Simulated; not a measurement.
**C$_{6}$H$_{19}$N$_{3}$OTi (Ti(OH)(NMe2)3) (charge +1, doublet): density, localisation and related maps**

```yaml
atoms:
  - { symbol: Ti, position_ang: [-0.0467, -0.0924, 0.7553] }
  - { symbol: O, position_ang: [0.0967, -0.0475, 2.5256] }
  - { symbol: H, position_ang: [0.0422, -0.4803, 3.3956] }
  - { symbol: N, position_ang: [1.7223, 0.0797, -0.0426] }
  - { symbol: C, position_ang: [2.8723, 0.4455, 0.7597] }
  - { symbol: C, position_ang: [2.0007, -0.0941, -1.4489] }
  - { symbol: H, position_ang: [3.6672, -0.3333, 0.6890] }
  - { symbol: H, position_ang: [2.5884, 0.5707, 1.8208] }
  - { symbol: H, position_ang: [3.3239, 1.3964, 0.3920] }
  - { symbol: H, position_ang: [1.0958, -0.3950, -2.0111] }
  - { symbol: H, position_ang: [2.4053, 0.8425, -1.8984] }
  - { symbol: H, position_ang: [2.7721, -0.8842, -1.6038] }
  - { symbol: N, position_ang: [-0.9214, 1.5207, 0.1535] }
  - { symbol: C, position_ang: [-1.3976, 2.5149, 1.0977] }
  - { symbol: C, position_ang: [-1.1079, 1.8799, -1.2339] }
  - { symbol: H, position_ang: [-0.9001, 3.4972, 0.9234] }
  - { symbol: H, position_ang: [-1.2026, 2.1946, 2.1376] }
  - { symbol: H, position_ang: [-2.4930, 2.6822, 0.9726] }
  - { symbol: H, position_ang: [-0.6825, 1.1180, -1.9159] }
  - { symbol: H, position_ang: [-2.1896, 1.9966, -1.4763] }
  - { symbol: H, position_ang: [-0.6156, 2.8535, -1.4627] }
  - { symbol: N, position_ang: [-0.8709, -1.6325, -0.0135] }
  - { symbol: C, position_ang: [-1.0702, -2.7874, 0.8502] }
  - { symbol: C, position_ang: [-1.3273, -1.8341, -1.3719] }
  - { symbol: H, position_ang: [-2.1500, -3.0528, 0.9212] }
  - { symbol: H, position_ang: [-0.6966, -2.5882, 1.8738] }
  - { symbol: H, position_ang: [-0.5334, -3.6801, 0.4543] }
  - { symbol: H, position_ang: [-1.1849, -0.9260, -1.9899] }
  - { symbol: H, position_ang: [-0.7840, -2.6769, -1.8591] }
  - { symbol: H, position_ang: [-2.4127, -2.0876, -1.3942] }
```

Geometry: PBE-D4/def2-SVP; ⟨S²⟩ = 0.84, above the pure value of 0.75.

Level of theory: UKS PBE0-D4/def2-TZVP.

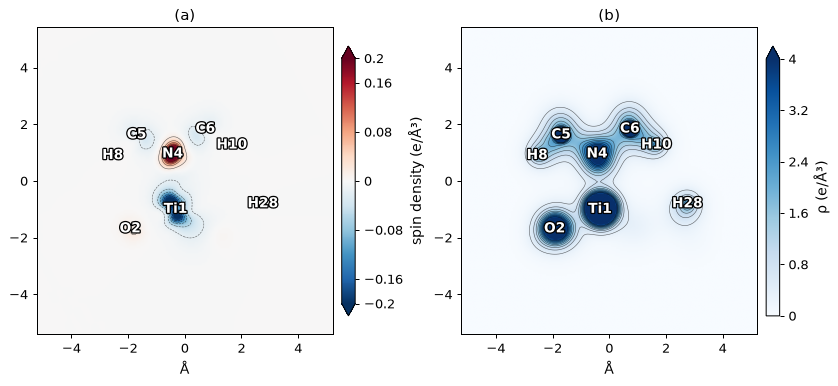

Figure 1. (a) spin density (α minus β); (b) electron density on the plane of atoms N4, C6 and H10.

### Describe what can be read from this map.

The section cuts through Ti, O, N, C and H sites. C–N (1.44 Å): the density is about 2 e/Å³ at the midpoint. Ti–O (1.78 Å): ρ is about 1 e/Å³ halfway. C–H (1.11 Å): ρ is about 2 e/Å³ halfway. The unpaired spin (1 electron) lies mostly on N4 (about 0.4), N13 (about 0.3) and N22 (about 0.2), in electrons by Hirshfeld's partition, with opposite, polarisation-induced spin on Ti1.

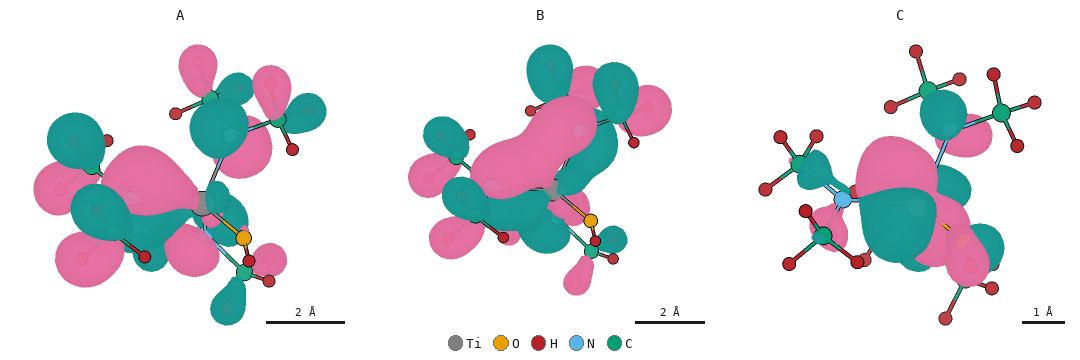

Figure 2. Three frontier orbitals at ±0.08 Å⁻³ᐟ² (teal and pink are the two phases), in no order.

### Which picture is the HOMO−1, the HOMO and the LUMO? All are α orbitals.

B is the HOMO−1 (α) (−11.30 eV). By Hirshfeld shares it lies mainly on N13 (about 25 %), N22 (about 15 %), Ti1 (about 10 %) and N4 (about 10 %). A is the HOMO (α) (−10.58 eV). By Hirshfeld shares it lies mainly on N22 (about 30 %), N13 (about 10 %), N4 (about 10 %) and Ti1 (about 5 %). C is the LUMO (α) (−4.80 eV). Its weight (Hirshfeld) is mainly on Ti1 (about 75 %).

### What is the gap between the highest occupied and lowest empty α orbitals?

5.78 eV between the orbital energies.

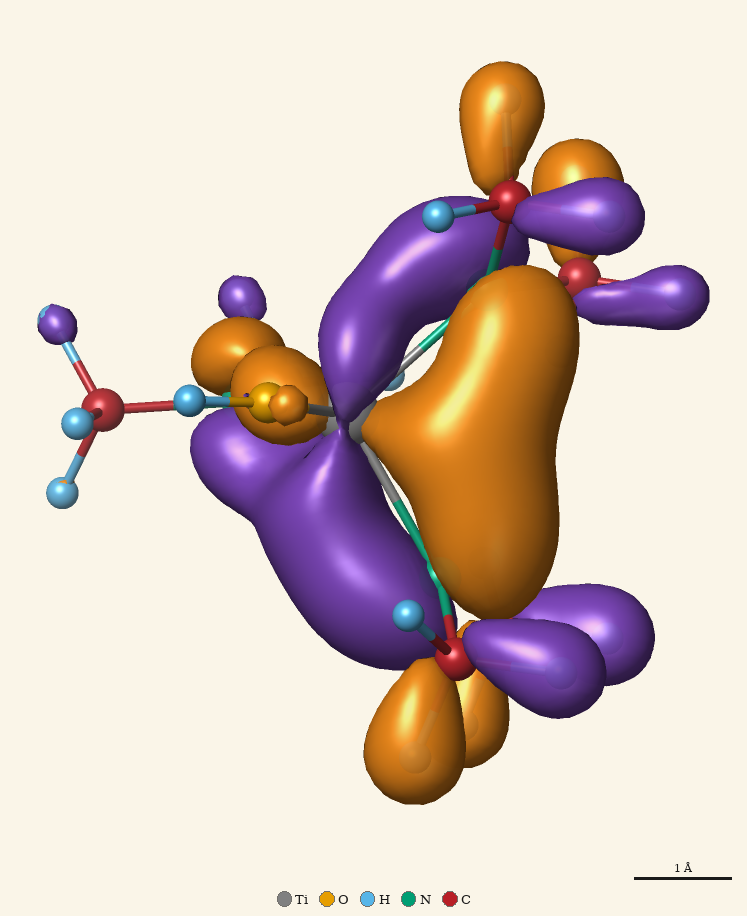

Figure 3. The HOMO−1 (β) at ±0.1 Å⁻³ᐟ² (orange and purple are the two phases), seen at an oblique angle.

### Describe this orbital and give its energy.

By Hirshfeld shares it lies mainly on Ti1 (about 25 %), N4 (about 20 %) and N13 (about 15 %). Its energy is −10.50 eV.

The PBE0-D4/def2-TZVP single point behind this (30 atoms in its input) took 5.5 s (wall time) on one NVIDIA H100 GPU, with 2 threads of AMD EPYC 7R13. The command was `dft run in.yaml --threads 2 --pin off --events-out ev --progress --plain --max-ram 22528MiB --backend cuda --devices 0, --max-vram 18GiB`. The host and GPU were shared, and the program was a development build.
